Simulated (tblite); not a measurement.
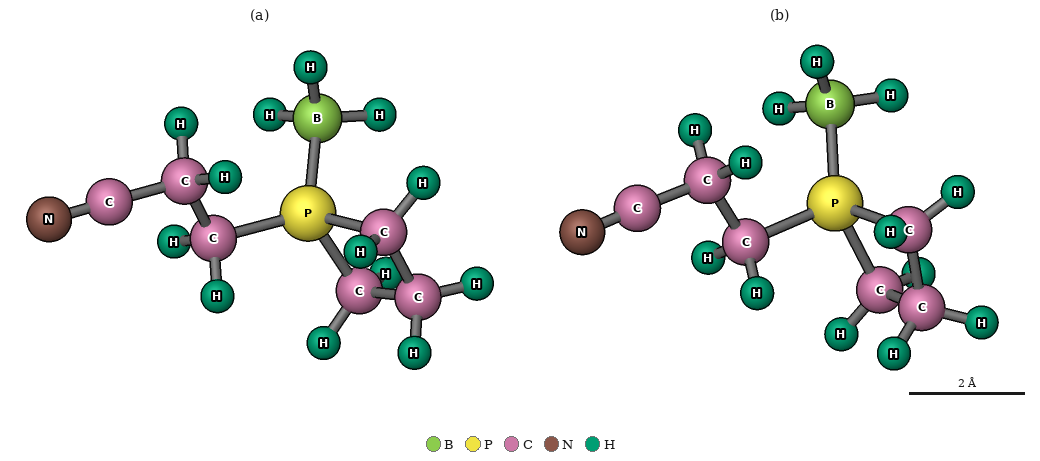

The structure of C₆H₁₃BNP before (left) and after (right) a relaxation, at one scale.

A ball-and-stick model, seen at a tilt.

All numbers below come from GFN2-xTB geometry optimisation, gas phase in tblite. 

Q: Summarise the run.

A: The energy falls by 12.4 kcal/mol in 139 geometry steps. The largest move after the best rigid fit is that of an H atom, 0.81 Å. By element the largest moves are H 0.81 Å, C 0.36 Å, N 0.33 Å, B 0.28 Å, P 0.23 Å. Some distances before and after: C–P 1.793 → 1.861 Å, C–P 1.819 → 1.852 Å, C–H 1.125 → 1.095 Å, C–C 1.512 → 1.532 Å. Among the angles between lasting bonds that change: C–P–C 114.5° → 102.2°, B–P–C 114.6° → 125.7°, C–P–C 113.8° → 103.3°. The run took 0.69 s on 1 thread of AMD EPYC 9R45, with other jobs on the host.
